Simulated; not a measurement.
# How the Ru(0001) surface relaxes

A slab of four planes of Ru, cut to show its Ru(0001) face. The atoms were relaxed with PBE. Deeper planes are drawn paler.

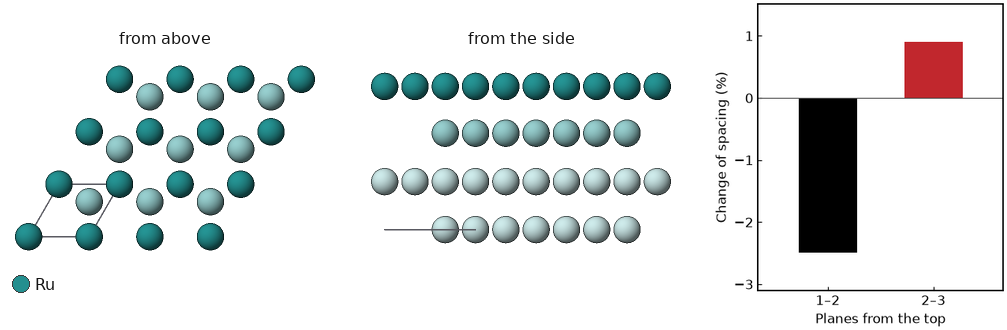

Before relaxing, all planes stood 2.138 Å apart, as in the crystal. The two lowest planes were held in place. The outermost spacing shrinks to 2.085 Å, by 2.5 %, and the one below it grows by 0.9 %. A surface atom has nine nearest neighbours, an atom inside the crystal twelve. On many metal surfaces this lack draws the outermost plane inward. The slab is thin and keeps the crystal's measured lattice constant in the plane, not the one that PBE would give, so the percentages describe this slab better than a thick crystal.

Run time: 3.3 s on 4 threads of AMD EPYC 9R45 (Zen 5), shared host (relaxation of atoms, PBE, Ru, 4 atoms, k-mesh 12×12×1, cutoff 420 eV).
